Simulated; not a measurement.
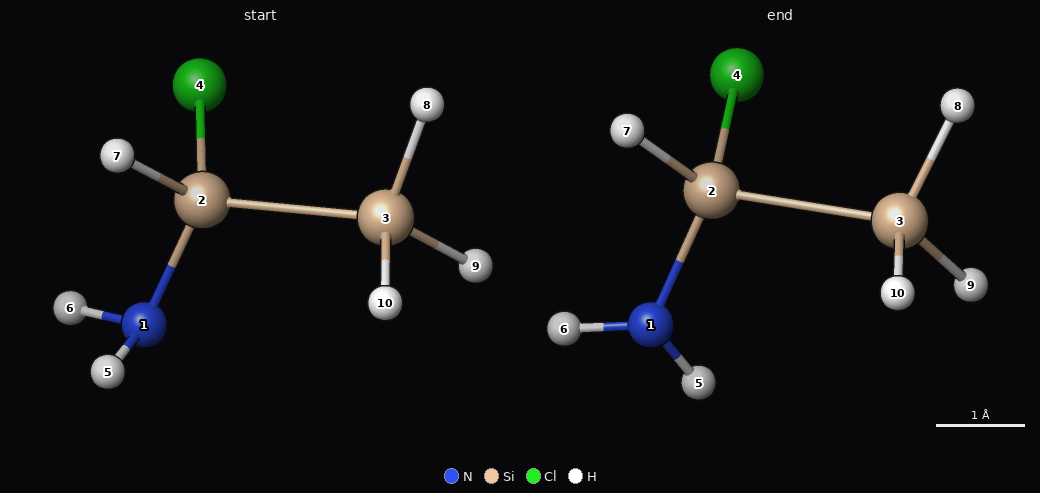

The structure of Si2NH6Cl (coarse preliminary run) before (left) and after (right) a relaxation, at one scale.

A ball-and-stick model, seen at a tilt.

The start comes from a force field.

Theory: RKS PBE-D4/def2-SVP.

Input file:
```yaml
crystal:
  periodic: [false, false, false]
  atoms:
    - {symbol: N, position_ang: [-0.686800, 1.593100, -0.363300]}
    - {symbol: Si, position_ang: [-0.202300, 0.048600, -0.693800]}
    - {symbol: Si, position_ang: [0.552800, -1.115900, 1.130200]}
    - {symbol: Cl, position_ang: [-1.657800, -0.923500, -1.624100]}
    - {symbol: H, position_ang: [0.066900, 2.253400, -0.311200]}
    - {symbol: H, position_ang: [-1.262600, 1.981400, -1.183400]}
    - {symbol: H, position_ang: [0.890600, 0.222000, -1.706600]}
    - {symbol: H, position_ang: [1.137500, -2.440100, 0.737200]}
    - {symbol: H, position_ang: [-0.470100, -1.294000, 2.214900]}
    - {symbol: H, position_ang: [1.714900, -0.376200, 1.803000]}
basis:
  gaussian: {orbitals: def2-SVP}
hamiltonian: {xc: pbe, dispersion: d4}
relax: {f_tol: 0.03, max_steps: 200}
```

Describe what moved and what it gained.

Answer. H5 moves most after the best rigid fit: 1.35 Å. Largest moves by element: H 1.35 Å, N 0.28 Å, Cl 0.23 Å, Si 0.21 Å. Among the contacts that change: Si2–Cl4 1.982 → 2.117 Å, N1–Si2 1.652 → 1.733 Å, Si2–Si3 2.292 → 2.347 Å, N1–H6 1.075 → 1.024 Å. Bond angles that change, for instance: Si2–N1–H6 110.0° → 119.1°, H5–N1–H6 101.8° → 110.3°, Si3–Si2–Cl4 111.5° → 104.6°. The energy falls by 16.5 kcal/mol in 13 accepted moves (14 points after the start). Largest force component: 3.1 eV/Å at the start, 0.01 eV/Å at the end. The line search rejected the trial step at point 8 of the run, counted from 0.

Time and hardware: the run behind this (10 atoms in its input) needed 28 s (wall time) on 2 threads (processor not recorded). The program was a development build.
